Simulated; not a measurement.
## What TiSn (model cell, started as zinc blende) distorts into

Which phase does TiSn (model cell, started as zinc blende) fall into along its unstable mode, and how much energy does it gain?

Program: an electronic-structure code. Level of theory: DFT PBEsol, scalar-relativistic, plane waves, PAW. Results are calculated unless marked as measured.

The structure was built from a prototype and need not be the compound's stable phase.

### 1. Set-up

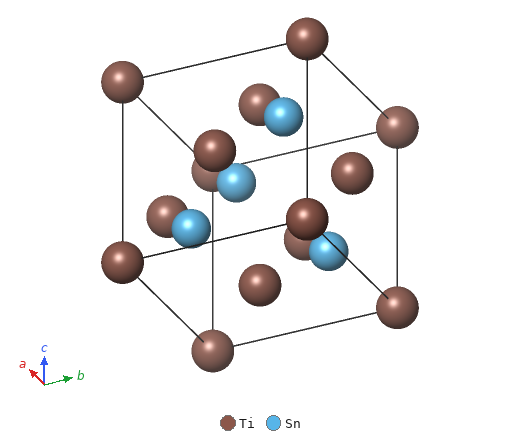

The cell as given, from a free direction (titanium brown, tin blue). This picture shows the conventional cell, with its axes. Some periodic images of atoms are drawn too.

As a file:

```cif
data_structure
_symmetry_space_group_name_H-M 'P 1'
_symmetry_Int_Tables_number 1
_cell_length_a 4.4003
_cell_length_b 4.4003
_cell_length_c 4.4003
_cell_angle_alpha 60.000
_cell_angle_beta 60.000
_cell_angle_gamma 60.000
_cell_volume 60.25
loop_
_atom_site_label
_atom_site_type_symbol
_atom_site_fract_x
_atom_site_fract_y
_atom_site_fract_z
_atom_site_occupancy
Ti1 Ti 0.00000 0.00000 0.00000 1
Sn2 Sn 0.25000 0.25000 0.25000 1
```

### 2. Response at finite wavevector

The cell comes from relaxations at this level that are not shown. Stability and thermal properties need the whole zone. Linear response on a 4×4×4 q mesh gives force constants as far as a supercell of that size would.

File input.yaml:

```yaml
crystal:
  lattice:
    - [0.0, 3.1114707669, 3.1114707669]
    - [3.1114707669, 0.0, 3.1114707669]
    - [3.1114707669, 3.1114707669, 0.0]
  atoms:
    - { symbol: Ti, position: [0.0, 0.0, 0.0] }
    - { symbol: Sn, position: [0.25, 0.25, 0.25] }
kpoints:
  mp_grid: { grid: [12, 12, 12] }
hamiltonian:
  xc: pbesol
scf:
  occupations: { method: gaussian, width: 0.01 }
output:
  eigenvalues: true
phonons:
  method: dfpt
  qmesh: [4, 4, 4]
  temperatures: { t_max: 1000, t_step: 50 }
  qpath:
    path:
      - [[0.0, 0.0, 0.0], [-0.5, -0.5, 0.0], [-0.375, -0.375, 0.25]]
      - [[-0.375, 0.0, 0.375], [0.0, 0.0, 0.0], [0.0, 0.0, 0.5], [-0.5, -0.25, 0.25], [-0.5, -0.5, 0.0]]
    npoints: 10
```

The run is started by

```sh
> dft run input.yaml --threads 4 --pin off --max-ram 7168MiB --backend cpu --events-out ev --progress --plain --runs-dir out
```

Numbers of over 12 decimals in the logs are rounded to 6 here.

Output:

```text
Warning: phonons: the dynamical matrix that this run interpolates holds no multipole term above the dipole-dipole one, and a site of this crystal is no centre of inversion, so its interpolated transverse optical and acoustic branches and sound speeds can stay off near Gamma, and the density of states and the thermodynamics with them. What a run solves at a wave vector of phonons.qpoints, Gamma apart, where the deck admits one, is free of this, and under fd what a larger phonons.supercell samples
Engine: dft, aarch64-unknown-linux-gnu
Pseudopotentials: kind: paw
Pseudopotential: Ti, paw, valence charge 12, recommended cutoff 420 eV (normal), Ti.paw
Pseudopotential: Sn, paw, valence charge 14, recommended cutoff 420 eV (normal), Sn.paw
Functional definition: PBEsol
  exchange = pbesol_x
  correlation = pbesol_c
Crystal: 2 atoms, lattice volume = 60.246 Å³
Basis set: ecut = 420 eV, 1243 PW (Γ), exchange–correlation on 60×60×60 points (8 copies of the dense FFT grid, shifted against one another)
Bands: 17, of which v1, the nominal top of the filled ones, is band 13 counted from 1 (12 counted from 0)
Symmetry: 24 space group operations
k-points: 72 of 1728 (time reversal used)
Non-local potential: Ti, projectors of the file, l = 0: 3, l = 1: 2, l = 2: 3, l = 3: 1
Non-local potential: Sn, projectors of the file, l = 0: 2, l = 1: 2, l = 2: 2, l = 3: 2
PAW form: soft (Blöchl's): semilocal exchange-correlation on the pseudo side does not see the compensation charge
PAW frozen core: Ti, regenerated for the run's functional, and the local potential with it (the file was generated under x = pbe(κ = 0.804, μ = 0.219515), c = pbe(β = 0.066725))
PAW frozen core: Sn, regenerated for the run's functional, and the local potential with it (the file was generated under x = pbe(κ = 0.804, μ = 0.219515), c = pbe(β = 0.066725))
PAW one-centre angular grid: Ti, 590 points (default); XC on 64 Gauss nodes
PAW one-centre angular grid: Sn, 590 points (default); XC on 64 Gauss nodes
Initial density: superposition of atomic densities (neutral atoms: chi_scale 0, normalization atom), corrected by the library's trained network
Initial wavefunctions: pseudopotential atomic-orbital guess
Functional: x = pbesol(κ = 0.804, μ = 0.123457), c = pbesol(β = 0.046)
SCF iter   1: F=—  HF=-8422.034136 eV  |F-HF|=—  |Δ(HF+E_count)|=         —  Δρ=1.08e-2  dr2=9.63e-2  ethr=1.77e-3  ⟨swp⟩=6.2  Hψ=6565  notcnv=0
preconditioner: auto → none  [insulator: Δε(μ)=0.247 eV  Ē_g=13.809 eV  σ=0.010 eV  W_gap=1.00  n_scr=14 (ndim 8)  ℏωp=20.3 eV  f_vac=0.002  D(μ)=0.00/eV (n_scr^D=0)  ε∞_Penn≈3.2]
SCF iter   2: F=—  HF=-8422.021039 eV  |F-HF|=—  |Δ(HF+E_count)|=   1.31e-2  Δρ=2.66e-3  dr2=4.68e-3  ethr=3.70e-4  ⟨swp⟩=2.0  Hψ=2088  notcnv=0
SCF iter   3: F=—  HF=-8422.020687 eV  |F-HF|=—  |Δ(HF+E_count)|=   3.51e-4  Δρ=4.86e-4  dr2=5.13e-5  ethr=1.80e-5  ⟨swp⟩=2.0  Hψ=1709  notcnv=0
SCF iter   4: F=—  HF=-8422.020741 eV  |F-HF|=—  |Δ(HF+E_count)|=   5.39e-5  Δρ=5.69e-5  dr2=1.65e-6  ethr=1.97e-7  ⟨swp⟩=2.0  Hψ=1631  notcnv=0
SCF iter   5: F=—  HF=-8422.020743 eV  |F-HF|=—  |Δ(HF+E_count)|=   1.67e-6  Δρ=4.03e-6  dr2=5.98e-9  ethr=6.35e-9  ⟨swp⟩=2.0  Hψ=1436  notcnv=0
SCF iter   6: F=—  HF=-8422.020743 eV  |F-HF|=—  |Δ(HF+E_count)|=   1.14e-9  Δρ=1.61e-6  dr2=1.36e-9  ethr=2.30e-11  ⟨swp⟩=2.2  Hψ=2187  notcnv=0
SCF iter   7: F=—  HF=-8422.020743 eV  |F-HF|=—  |Δ(HF+E_count)|=  5.69e-10  Δρ=4.21e-7  dr2=1.27e-10  ethr=5.22e-12  ⟨swp⟩=2.0  Hψ=1872  notcnv=0
SCF iter   8: F=-8422.020743 eV  HF=-8422.020743 eV  |F-HF|=1.82e-12  |Δ(HF+E_count)|=  1.64e-11  Δρ=4.75e-8  dr2=1.47e-12  ethr=1.00e-12  ⟨swp⟩=4.9  Hψ=5145  notcnv=0
SCF 1 converged in 8 iterations: F = -8422.020743 eV  dr2 = 1.47e-12
  greatest PAW one-centre occupation: 0.999 electrons in one spin orbital (limit 2), on the Ti atom at site 0 (counted from 0), in its partial waves of l = 0
Initial density: read from a saved state, or passed on in memory by an earlier SCF of this step, an earlier step, the calling program or the single point that the run made first
iter 1 solved again at ethr=1.47e-7 eV; its pass at ethr=3.10e-3 eV (dr2=3.83e-5 eV) is discarded
SCF iter   1: F=—  HF=-8422.020745 eV  |F-HF|=—  |Δ(HF+E_count)|=         —  Δρ=4.39e-7  dr2=1.14e-10  ethr=1.47e-7  ⟨swp⟩=3.4  Hψ=9179  notcnv=0
eigensolver tolerance schedule: the retry pair's looser diagonalisation over-reported the residual by 335914.26 of it (diagonalisation noise at an unbounded share of the residual, at the tolerance the schedule requests for it); recorded, not acted on — ethr = c·dr2/N_el stays at c = 1.0e-1
preconditioner: auto → none  [insulator: Δε(μ)=0.197 eV  Ē_g=13.678 eV  σ=0.010 eV  W_gap=1.00  n_scr=14 (ndim 8)  ℏωp=20.3 eV  f_vac=0.002  D(μ)=0.00/eV (n_scr^D=0)  ε∞_Penn≈3.2]
[...]
iter 7 did not close the SCF: its close was put off for the readings that it lacked (scf_convergence_deferred on its scf_iter line)
SCF iter   7: F=-8422.020743 eV  HF=-8422.020743 eV  |F-HF|=0.00e0  |Δ(HF+E_count)|=    0.00e0  Δρ=8.42e-9  dr2=2.82e-14  ethr=1.00e-12  ⟨swp⟩=1.0  Hψ=1224  notcnv=0
SCF iter   8: F=-8422.020743 eV  HF=-8422.020743 eV  |F-HF|=1.82e-12  |Δ(HF+E_count)|=    0.00e0  Δρ=8.84e-10  dr2=3.00e-16  ethr=1.00e-12  ⟨swp⟩=1.0  Hψ=2736  notcnv=0
SCF 2 converged in 8 iterations: F = -8422.020743 eV  dr2 = 3.00e-16
k-points: 280 of 1728 (irreducible under 4 space group operations, time reversal used)
iter 1 solved again at ethr=2.99e-9 eV; its pass at ethr=3.10e-3 eV (dr2=7.77e-7 eV) is discarded
SCF iter   1: F=—  HF=-8422.020743 eV  |F-HF|=—  |Δ(HF+E_count)|=         —  Δρ=6.30e-8  dr2=2.07e-12  ethr=2.99e-9  ⟨swp⟩=3.8  Hψ=36982  notcnv=0  defer=560
eigensolver tolerance schedule: the retry pair's looser diagonalisation over-reported the residual by 374609.50 of it (diagonalisation noise at 0.57 of the residual, at the tolerance the schedule requests for it); recorded, not acted on — ethr = c·dr2/N_el stays at c = 1.0e-1
preconditioner: auto → none  [insulator: Δε(μ)=0.197 eV  Ē_g=13.678 eV  n_scr=14 (ndim 8)  ℏωp=20.3 eV  f_vac=0.002  ε∞_Penn≈3.2]
SCF iter   2: F=-8422.020743 eV  HF=-8422.020743 eV  |F-HF|=9.09e-12  |Δ(HF+E_count)|=   2.11e-8  Δρ=1.11e-7  dr2=1.06e-11  ethr=1.00e-12  ⟨swp⟩=6.9  Hψ=18209  notcnv=0
SCF 3 converged in 2 iterations: F = -8422.020743 eV  dr2 = 1.06e-11
NSCF: frozen V_eff on 1 k-points
[...]
SCF iter   4: F=-8422.018301 eV  HF=-8422.018301 eV  |F-HF|=3.68e-8  |Δ(HF+E_count)|=   1.67e-8  Δρ=6.31e-6  dr2=4.15e-8  ethr=4.54e-10
SCF 1 converged in 4 iterations: F = -8422.018301 eV  dr2 = 4.15e-8
DFPT response loops at Γ: preconditioner auto → none (the input reference at scf.mixing.eps_inf says where Resta's filter doesn't serve); β = 0.50; Broyden in place of MSR1
NSCF: frozen V_eff on 72 k-points
NSCF: frozen V_eff on 163 k-points
DFPT response loops at q = (0, 0, 0) (fractional): preconditioner auto → Resta (q_TF=auto, 2.372 Å⁻¹)  ε∞=17.5 (no band partly filled); β = 1.00, the filter's whole step (`scf.mixing.beta` (0.50) is not read by the response loops at its default; to damp them type it under 1.00, their step now; it binds the ground state too); Broyden in place of MSR1
NSCF: frozen V_eff on 1872 k-points
DFPT response loops at q = (0, 0, 0.25) (fractional): mixed as the last ones told, above
NSCF: frozen V_eff on 952 k-points
DFPT response loops at q = (0, 0, -0.5) (fractional): mixed as the last ones told, above
NSCF: frozen V_eff on 1020 k-points
DFPT response loops at q = (0, 0.25, 0.25) (fractional): mixed as the last ones told, above
NSCF: frozen V_eff on 3456 k-points
DFPT response loops at q = (0, 0.25, -0.5) (fractional): mixed as the last ones told, above
NSCF: frozen V_eff on 1872 k-points
DFPT response loops at q = (0, 0.25, -0.25) (fractional): mixed as the last ones told, above
NSCF: frozen V_eff on 560 k-points
DFPT response loops at q = (0, -0.5, -0.5) (fractional): mixed as the last ones told, above
NSCF: frozen V_eff on 1020 k-points
DFPT response loops at q = (0.25, -0.5, -0.25) (fractional): mixed as the last ones told, above
SCF converged after 8 iterations
Free energy (F): -8422.020743 eV
Harris-Foulkes:  -8422.020743 eV  (|F-HF|=1.82e-12)
Internal energy: -8422.020743 eV  (E = F + TS)
E sigma→0 (E₀):  -8422.020743 eV
Fermi energy:    7.078995 eV
--- Per-component energies (eV) ---
  E_band       = -351.947439
  E_kinetic    = 458.447739
  E_local      = -2319.300522  (includes V_loc(G=0)·N_el)
  E_nonlocal   = -19.079172
  E_hartree    = 1135.423166
  E_xc         = -474.056778
  E_vxc        = -216.011318  (∫ρ·V_xc dr)
  E_paw        = -5088.567694  (= ΣΔE_a)
  E_vpaw       = -526.850583  (= ΣTr[D̂ρ^β])
  E_aug_tail   = 0.000111  (compensation charges beyond the density's cutoff)
  E_ewald      = -2115.311818
  E_core_change = 0.424224  (= ΣΔE_core)
  E_smearing   = -0.000000  (= −TS)
  E_closure    = 0.000000  (closes the sum)
  Σ components = -8422.020743   (vs F -8422.020743, Δ=0.00e0)
--- Band table (eV; the first three rows and the last of 72) ---
  k-point 0: bands = [... 9 lower, -0.8285, 6.2296, 6.2296, 6.2296, 7.8531, 7.8531, 12.0542, 12.7168]
  k-point 1: bands = [... 9 lower, -0.7629, 6.1246, 6.2508, 6.2508, 7.8397, 7.8397, 11.5895, 12.4845]
  k-point 2: bands = [... 9 lower, -0.5728, 5.8391, 6.3051, 6.3051, 7.8141, 7.8141, 10.5466, 12.0347]
  k-point 71: bands = [... 9 lower, 0.9752, 5.3266, 5.5220, 6.7567, 7.2341, 7.8908, 8.1110, 8.5962]
--- Phonons (Γ-DFPT): 2 representative perturbations + reference (Σ response iterations 6) ---
  ASR residual: 4.928e-5 → 0.000e0 eV/Å²; symmetrization residual: 6.796e-6 eV/Å²
  ASR residual per site (eV/Å²): 4.93e-5 4.26e-5
  Γ frequencies (cm⁻¹): 0.00 0.00 0.00 214.87 214.87 214.87
  Unit cell's response to a homogeneous field: 3 representative field directions (Σ response iterations 15)
  ε∞ (high-frequency dielectric tensor):
       37.305788     0.000000    -0.000000
        0.000000    37.305788    -0.000000
       -0.000000    -0.000000    37.305788
  ε⁰ (static dielectric tensor): not given — the deck does not say what the cell's rigid motions are, and on a molecule in a box or a wire the rigid rotations would enter the sum over the modes at Γ. For a crystal or a slab, whose only rigid motions are the translations, set phonons.rigid_motions: translations.
  Born effective charges Z* (e; rows j = field, columns β = displacement):
    site 0:
         4.40494   -0.00000   -0.00000
         0.00000    4.40494    0.00000
         0.00000    0.00000    4.40494
    site 1:
        -4.40494    0.00000    0.00000
        -0.00000   -4.40494   -0.00000
        -0.00000   -0.00000   -4.40494
  Z* charge neutrality: 3.059e-3 e pre-enforcement
  solved inside a basis spanned on the 12×12×12 k-mesh, on 12×12×12 k-points, its susceptibility summed on 16×16×16: ε∞ is read to err by 1.7e-1, Z* by 3.1e-2 e; Z* is corrected for what the basis lacks
  optical modes at Γ without the LO–TO term, one row a degenerate level:
      ω (cm⁻¹)  modes    IR ((D/Å)²/amu)
        214.87      3            39.3690
  optical modes at Γ + LO–TO along q̂ = [1.0000, 0.0000, 0.0000]:
      ω (cm⁻¹)  modes    IR ((D/Å)²/amu)
        214.87      2            26.2460
        242.12      1            13.1230
  optical modes at Γ + LO–TO along q̂ = [0.0000, 1.0000, 0.0000]:
      ω (cm⁻¹)  modes    IR ((D/Å)²/amu)
        214.87      2            26.2460
        242.12      1            13.1230
  optical modes at Γ + LO–TO along q̂ = [0.0000, 0.0000, 1.0000]:
      ω (cm⁻¹)  modes    IR ((D/Å)²/amu)
        214.87      2            26.2460
        242.12      1            13.1230
--- Phonons (arbitrary-q DFPT): 8 irreducible q on the 4×4×4 mesh ---
  q = [0.0000, 0.0000, 0.0000] (star 1, of the zone-centre solve; hermiticity 2.35e-6, symmetrization 6.31e-13): -0.00 -0.00 0.00 214.87 214.87 214.87
  q = [0.0000, 0.0000, 0.2500] (star 8, 2 solved perturbations on 936 of 1728 k-point pairs; hermiticity 1.44e-6, symmetrization 5.53e-13): -25.53 -25.53 61.03 220.40 220.40 235.20
  q = [0.0000, 0.0000, -0.5000] (star 4, 2 solved perturbations on 476 of 1728 k-point pairs; hermiticity 1.71e-6, symmetrization 3.70e-12): -31.38 -31.38 88.97 220.12 225.72 225.72
  q = [0.0000, 0.2500, 0.2500] (star 6, 4 solved perturbations in 1608 linear systems a pass and spin channel, the states on 510 of 1728 k-point pairs; hermiticity 2.89e-6, symmetrization 9.85e-13): -36.34 -36.34 76.42 218.26 218.26 229.24
  q = [0.0000, 0.2500, -0.5000] (star 24, 4 solved perturbations in 5328 linear systems a pass and spin channel, the states on 1728 of 1728 k-point pairs; hermiticity 1.61e-6, symmetrization 1.08e-12): -51.87 -39.73 112.68 209.94 218.18 222.23
  q = [0.0000, 0.2500, -0.2500] (star 12, 4 solved perturbations in 2892 linear systems a pass and spin channel, the states on 936 of 1728 k-point pairs; hermiticity 2.14e-6, symmetrization 1.34e-12): -49.95 -34.14 100.78 214.80 220.52 224.03
  q = [0.0000, -0.5000, -0.5000] (star 3, 4 solved perturbations in 886 linear systems a pass and spin channel, the states on 280 of 1728 k-point pairs; hermiticity 3.82e-6, symmetrization 1.13e-12): -45.59 -45.59 125.55 199.21 217.54 217.54
  q = [0.2500, -0.5000, -0.2500] (star 6, 4 solved perturbations in 1544 linear systems a pass and spin channel, the states on 510 of 1728 k-point pairs; hermiticity 8.13e-7, symmetrization 3.17e-12): -54.06 -50.49 130.02 197.93 211.34 223.08
  sum rule: each row above includes the acoustic sum rule's correction from the zone centre's row sums; it moved no ω² by more than (0.53 cm⁻¹)²
  mesh force constants: q→R imaginary residual 2.88e-18; ASR residual 4.928e-5 → 0.000e0 eV/Å²; symmetrization residual 6.217e-15 eV/Å²
  interpolated dispersion: 63 rows × 6 modes
  density of states and harmonic sums: on the 20×20×20 q-mesh, interpolated from the force constants of a 4×4×4 supercell (with the dipole–dipole term)
  largest difference from the sums on the solved wave vectors: F 4.58e-3 eV, S 5.92e-6 and C_V 1.33e-6 eV/K
  zero-point energy: 0.046848 eV/cell   skipped modes (ω ≤ 0): 513, of them read as no rigid motion or as one in doubt: 510 (2.000e0 modes/cell left out, lowest -58.73 cm⁻¹)   left out of the sums: 3.33e-1 of the cell's modes: C_V's classical limit lies that fraction below 3 k_B per atom; for a crystal, a wire or a layer, F and S can be off by more, and a phonons.interpolated_qmesh denser along its periods is the remedy for the sampling
```

Run time: 7.4 min. Hardware: 4 threads of Arm Neoverse V1, shared host; peak memory 4 GiB; 29 min of CPU time.

This step gave:

```yaml
gap_on_the_k_mesh: 0.1970 eV
volume_per_atom: 30.12 Å³
sum_rule_residual_before_enforcement: 4.93e-5 eV/Å²
lowest_frequency_on_the_path: -58.95 cm⁻¹
point_group: -43m
highest_frequency_on_the_path_or_at_a_solved_wavevector: 242.1 cm⁻¹
highest_optical_mode_at_the_zone_centre_no_lo_to_term: 214.9 cm⁻¹
lowest_optical_zone_centre_mode: 214.9 cm⁻¹
lowest_mode_on_the_q_mesh_acoustic_modes_at_gamma_apart: -54.06 cm⁻¹
```

Frequencies (cm⁻¹) solved at each irreducible wavevector; negative means imaginary. Frequencies by wavevector, by row:

| q in reciprocal lattice units | star | mode 1 | mode 2 | mode 3 | mode 4 | mode 5 | mode 6 |
| --- | --- | --- | --- | --- | --- | --- | --- |
| 0 0 0 | 1 | 0 | 0 | 0 | 214.9 | 214.9 | 214.9 |
| 0 0 0.25 | 8 | -25.5 | -25.5 | 61 | 220.4 | 220.4 | 235.2 |
| 0 0 -0.5 | 4 | -31.4 | -31.4 | 89 | 220.1 | 225.7 | 225.7 |
| 0 0.25 0.25 | 6 | -36.3 | -36.3 | 76.4 | 218.3 | 218.3 | 229.2 |
| 0 0.25 -0.5 | 24 | -51.9 | -39.7 | 112.7 | 209.9 | 218.2 | 222.2 |
| 0 0.25 -0.25 | 12 | -50 | -34.1 | 100.8 | 214.8 | 220.5 | 224 |
| 0 -0.5 -0.5 | 3 | -45.6 | -45.6 | 125.5 | 199.2 | 217.5 | 217.5 |
| 0.25 -0.5 -0.25 | 6 | -54.1 | -50.5 | 130 | 197.9 | 211.3 | 223.1 |

Interpolated from a 4×4×4 q mesh, with the LO-TO term (at Γ the limit along the path; where Γ stands inside the path, tables give the limit on arrival). Phonon branches along the path, in cm⁻¹:

| point | branch 1 | branch 2 | branch 3 | branch 4 | branch 5 | branch 6 |
| --- | --- | --- | --- | --- | --- | --- |
| Γ | 0 | 0 | 0 | 215 | 215 | 242 |
| X | -46 | -46 | 126 | 199 | 218 | 218 |
| U | -57 | -44 | 126 | 201 | 215 | 222 |
| jump to K | -57 | -44 | 126 | 201 | 215 | 222 |
| Γ | 0 | 0 | 0 | 215 | 215 | 242 |
| L | -31 | -31 | 89 | 220 | 226 | 226 |
| W | -54 | -50 | 130 | 198 | 211 | 223 |
| X | -46 | -46 | 126 | 199 | 218 | 218 |

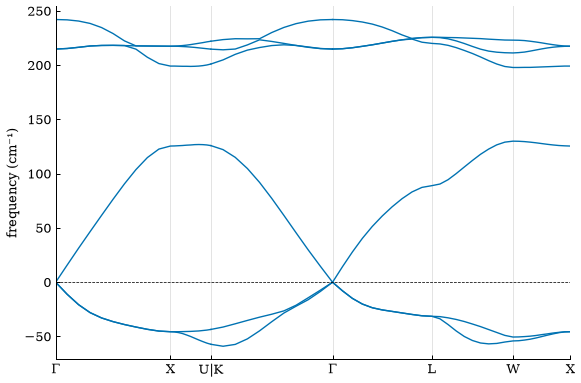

Phonon branches along the path.

Symmetry leaves 8 wavevectors to solve. The lowest mode among them, the acoustic zeros apart, lies at q = (0.25, -0.5, -0.25) and is imaginary, 54.1i cm⁻¹, so the energy falls along it. Between them the interpolated path dips to 59i cm⁻¹.

### 3. The mode frozen in, largest atomic shift 0 Å

The mode followed lies at q = (0, 0.25, -0.5) with frequency 51.9i cm⁻¹, one of the unstable modes though not the softest. At small amplitude the distorted cell has space group no. 8 by a symmetry search on the positions. The undistorted cell that holds it gives the zero of energy on the same k mesh.

System of this step: TiSn (model cell, started as zinc blende). It takes space group F-43m (No. 216, cubic). Conventional cell: a = 6.223 Å, b = 6.223 Å, c = 6.223 Å, α = 90.00°, β = 90.00°, γ = 90.00°. Ti has 4 Sn at 2.69 Å nearest. Nearest to Sn lie 4 Ti at 2.69 Å. Farther neighbours are not listed.

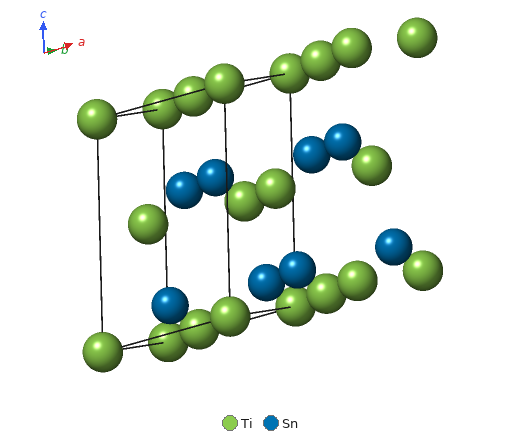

The cell of this step (titanium green, tin blue). 2×1×1 cells are drawn. Some periodic images of atoms are drawn too.

File input.yaml:

```yaml
crystal:
  lattice:
    - [0.0, -3.1114707669, -3.1114707669]
    - [6.2229415338, 3.1114707669, -3.1114707669]
    - [3.1114707669, -6.2229415338, 3.1114707669]
  atoms:
    - { symbol: Ti, position: [0.75, 0.75, 0.5] }
    - { symbol: Ti, position: [0.5, 0.5, 0.0] }
    - { symbol: Ti, position: [0.25, 0.25, 0.5] }
    - { symbol: Ti, position: [0.0, 0.0, 0.0] }
    - { symbol: Sn, position: [0.1875, 0.9375, 0.625] }
    - { symbol: Sn, position: [0.9375, 0.6875, 0.125] }
    - { symbol: Sn, position: [0.6875, 0.4375, 0.625] }
    - { symbol: Sn, position: [0.4375, 0.1875, 0.125] }
kpoints:
  mp_grid: { grid: [8, 4, 8] }
hamiltonian:
  xc: pbesol
scf:
  occupations: { method: gaussian, width: 0.01 }
output:
  forces: true
  stress: true
  eigenvalues: true
```

Output:

```text
[...]
Crystal: 8 atoms, lattice volume = 240.983 Å³
Basis set: ecut = 420 eV, 4757 PW (Γ), exchange–correlation on 60×108×108 points (8 copies of the dense FFT grid, shifted against one another)
Bands: 63, of which v1, the nominal top of the filled ones, is band 52 counted from 1 (51 counted from 0)
Symmetry: 8 space group operations
[...]
k-point 0: bands = [... 48 lower, 6.4364, 6.4365, 6.6431, 6.6431, 7.6171, 7.6171, 7.8534, 7.8534, ... 6 higher]
  k-point 1: bands = [... 48 lower, 6.4344, 6.4345, 6.5546, 6.7486, 7.4454, 7.7729, 7.8455, 7.8455, ... 6 higher]
  k-point 2: bands = [... 48 lower, 6.4258, 6.4893, 6.5827, 6.8577, 7.2947, 7.8266, 7.8267, 7.8870, ... 6 higher]
  k-point 77: bands = [... 48 lower, 6.5827, 6.5827, 6.8576, 6.8576, 7.2947, 7.2947, 7.8870, 7.8870, ... 6 higher]
[key lines of the parts left out:]
SCF converged after 7 iterations
Free energy (F): -33688.083290 eV
Fermi energy:    7.079138 eV
P = ⅓ Tr σ = 0.0090 GPa (0.090 kbar)
```

It took 26 s on 4 threads; peak memory 1.2 GiB; 1.7 min of CPU time.

This step gave:

| Property | Result |
| --- | --- |
| pressure | 0.009003 GPa |
| energy from the undistorted cell | 0 meV/atom |

The run ends at a pressure of 0.01 GPa, with forces up to 8.8e-4 eV/Å.

(Continued in part 2 of 3.)

[Logs are printed without paths, hosts, clocks, repeated set-up lines and the standing remarks that a program may print on its own settings, such as how far it seeks lower states.]

[Hosts, paths, dates, database ids (printed as entryN), source tags and the programs' standing remarks are cut or masked in the printed files.]
